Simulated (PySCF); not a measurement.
# NMR shielding calculation of C8H17F

C8H17F, SMILES CC[C@@H](C)C[C@H](C)CF, computed with GIAO CAM-B3LYP/6-31G* NMR shielding, non-relativistic, gas phase (PySCF 2.14.0).

The geometry comes from this level: GFN2-xTB. Figures and captions count atoms from 1; the log counts them from 0 in places.

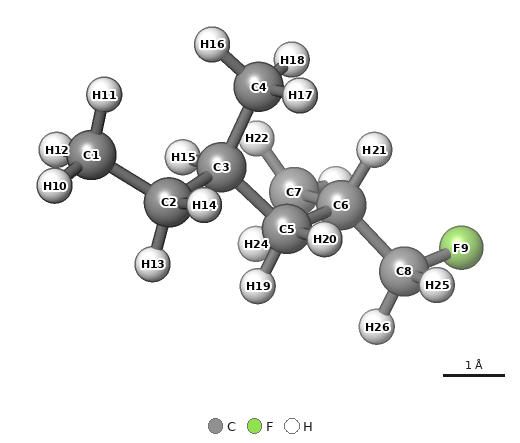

*The structure (ball-and-stick view, seen at a tilt; atoms are numbered from 1 in the order of the input).*

**Input file**
```
{"job": {"xc": "CAM-B3LYP", "basis": "6-31G*", "kind": "nmr", "pop": false}, "charge": 0, "multiplicity": 1}
C     -3.283861    -0.610962     0.239539
C     -1.960694    -0.156242     0.845316
C     -0.830132    -0.012698    -0.183262
C     -1.082292     1.169031    -1.115843
C      0.503240     0.141528     0.561275
C      1.749871     0.204706    -0.327820
C      1.926967    -1.050665    -1.179081
C      2.975994     0.398343     0.563528
F      4.093520     0.650295    -0.197540
H     -4.017271    -0.775848     1.025710
H     -3.684941     0.133743    -0.442646
H     -3.153183    -1.542954    -0.306429
H     -1.657230    -0.889176     1.596874
H     -2.104471     0.798287     1.356679
H     -0.798959    -0.931042    -0.777367
H     -2.049090     1.075310    -1.602245
H     -1.066938     2.102449    -0.556757
H     -0.325712     1.219775    -1.893944
H      0.618105    -0.701229     1.248648
H      0.455692     1.051756     1.165216
H      1.691102     1.076085    -0.986592
H      1.155017    -1.116711    -1.940452
H      2.893400    -1.025302    -1.677243
H      1.880894    -1.941968    -0.556125
H      2.857030     1.257460     1.232062
H      3.192895    -0.501357     1.148940
```

The first line tells a small driver script what to run in PySCF; the rest is the geometry in Å.

Hardware: 1 CPU thread, shared host.

Launched with:
```bash
OMP_NUM_THREADS=1 python <driver script> task.json out
```

**Output**
```
coarse grid: 20320 points
cycle   1  E = -414.6809190310  dE =  1.008e+00  |g| = 6.103e-01  |ddm| = 4.159e+00
cycle   2  E = -414.6862943493  dE = -5.375e-03  |g| = 6.557e-01  |ddm| = 9.932e-01
cycle   3  E = -414.7594903408  dE = -7.320e-02  |g| = 6.072e-02  |ddm| = 5.096e-01
cycle   4  E = -414.7600645133  dE = -5.742e-04  |g| = 3.018e-02  |ddm| = 6.995e-02
cycle   5  E = -414.7602763327  dE = -2.118e-04  |g| = 3.103e-03  |ddm| = 3.115e-02
cycle   6  E = -414.7602785311  dE = -2.198e-06  |g| = 9.824e-04  |ddm| = 4.074e-03
final grid: 192592 points
cycle   7  E = -414.7038286851  dE = -3.668e-05  |g| = 6.396e-03  |ddm| = 2.035e-02
cycle   8  E = -414.7038296161  dE = -9.310e-07  |g| = 6.561e-03  |ddm| = 1.224e-02
cycle   9  E = -414.7038386985  dE = -9.082e-06  |g| = 6.153e-04  |ddm| = 5.630e-03
cycle  10  E = -414.7038387602  dE = -6.163e-08  |g| = 2.041e-04  |ddm| = 5.997e-04
cycle  11  E = -414.7038387681  dE = -7.974e-09  |g| = 3.164e-05  |ddm| = 2.203e-04
cycle  12  E = -414.7038387684  dE = -2.459e-10  |g| = 1.096e-05  |ddm| = 4.502e-05
```

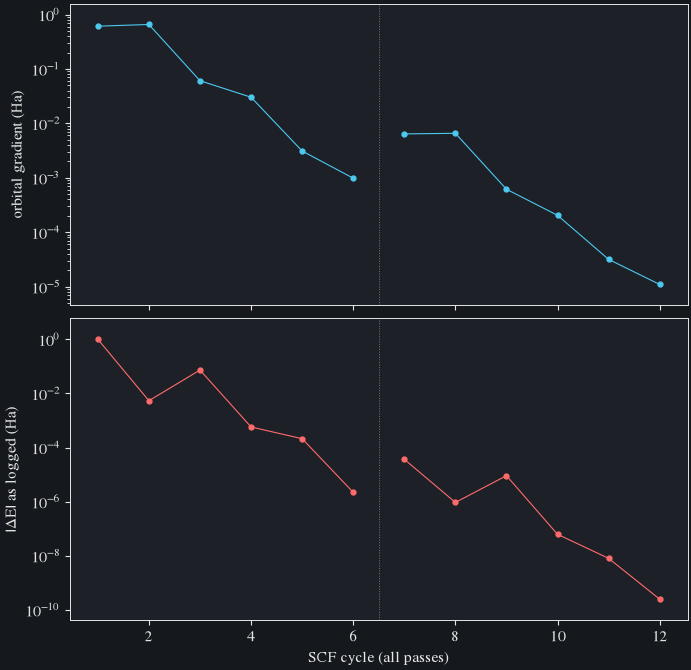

*Convergence of the self-consistent field: orbital gradient and size of the energy change against the SCF cycle. The dotted line marks the change from a coarse to the final integration grid.*

The first 6 cycles use a coarse grid, the final grid takes over at cycle 7, and the field converges after 12 cycles in all.

```
converged SCF energy = -414.7038387684

GIAO shielding tensors (ppm)
atom      isotropic    diamagn.    paramagn.     s11        s22        s33       span
  0 C      181.020     245.274     -64.254    168.190    180.781    194.089     25.899
  1 C      162.111     244.921     -82.810    148.968    156.194    181.171     32.203
  2 C      163.177     240.401     -77.224    154.233    161.450    173.849     19.616
  3 C      178.264     249.157     -70.893    163.606    177.089    194.098     30.492
  4 C      154.180     246.874     -92.694    141.225    150.686    170.630     29.405
  5 C      161.796     239.699     -77.903    149.584    162.951    172.853     23.269
  6 C      178.726     248.154     -69.428    164.716    177.899    193.565     28.849
  7 C      108.476     246.082    -137.606     73.033     97.626    154.769     81.736
  8 F      429.086     466.424     -37.338    394.236    430.697    462.325     68.089
  9 H       31.326      28.464       2.862     26.706     28.811     38.461     11.756
 10 H       31.177      29.956       1.221     26.334     30.942     36.255      9.920
 11 H       31.629      29.948       1.681     27.354     30.235     37.299      9.945
 12 H       30.947      32.057      -1.110     25.283     32.084     35.475     10.192
 13 H       31.201      31.920      -0.719     27.061     31.354     35.188      8.127
 14 H       30.755      33.482      -2.727     26.208     31.863     34.195      7.986
 15 H       31.085      32.105      -1.020     25.893     30.557     36.805     10.912
 16 H       32.160      32.287      -0.127     28.848     29.656     37.975      9.127
 17 H       31.171      32.285      -1.115     25.931     31.456     36.126     10.195
 18 H       31.489      33.853      -2.364     26.679     32.933     34.857      8.178
 19 H       31.355      33.718      -2.363     26.779     32.615     34.673      7.894
 20 H       30.255      31.605      -1.351     26.291     30.745     33.728      7.438
 21 H       31.217      31.687      -0.470     26.156     31.487     36.007      9.851
 22 H       30.788      29.874       0.915     25.868     29.553     36.944     11.076
 23 H       32.060      31.670       0.390     28.395     30.072     37.714      9.320
 24 H       27.817      29.756      -1.939     22.827     29.917     30.707      7.881
 25 H       28.138      29.811      -1.673     23.647     30.125     30.642      6.995
```

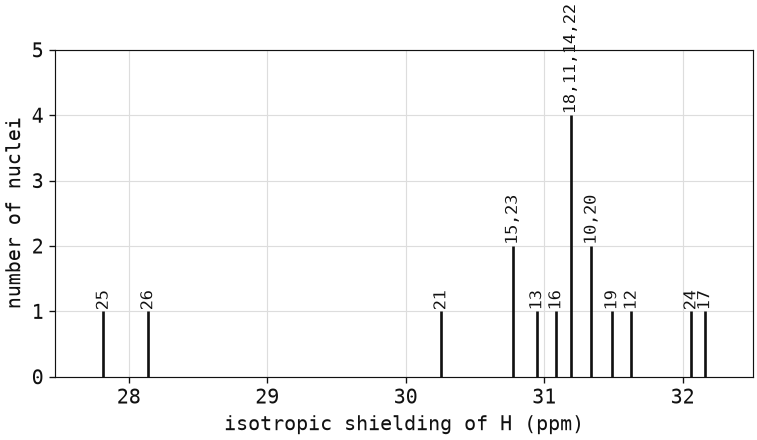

*Isotropic shieldings of the hydrogen nuclei in this fixed geometry, labelled by atom number; shielding grows to the right, so chemical shift grows to the left.*

The least shielded is H25 (27.8 ppm), the most shielded H17 (32.2 ppm).

**Key numbers**

```tsv
quantity	value
outcome	converged
total energy	−414.703839 hartree
HOMO	−9.65 eV
LUMO	3.46 eV
dipole moment	1.74 D
isotropic shielding, C	108.5 to 181.0 ppm
isotropic shielding, F	429.1 ppm
isotropic shielding, H	27.8 to 32.2 ppm
wall time	37 s
peak memory	0.99 GiB
```

Hardware used: one thread of Arm Neoverse V1. The machine was shared with other jobs.
